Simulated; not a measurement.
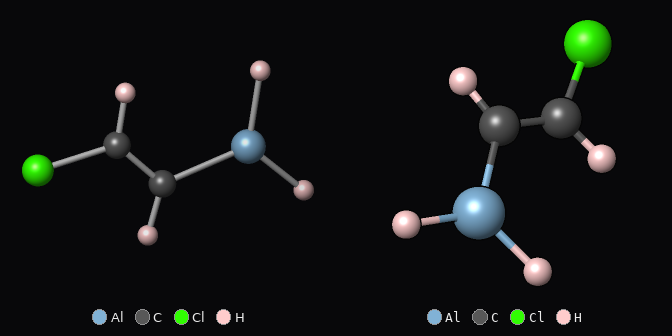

Two views of one molecule.

The geometry was computed by an optimisation with PBE-D4/def2-SVP. No frequency run is at hand to confirm it as a minimum.

### Which formula does it have?

C₂H₄AlCl, 8 atoms: 2 carbon, 4 hydrogen, 1 aluminium and 1 chlorine.

### Which point group does it belong to?

Cs.

### How many atoms are distinct by symmetry?

8: 1 Al, 1 C, 1 C, 1 Cl, 1 H, 1 H, 1 H, 1 H.

Cost: the calculation behind this (8 atoms in its input) took 11 s on 2 threads of Arm Neoverse V1. The host was shared with other jobs. The program was a development build.
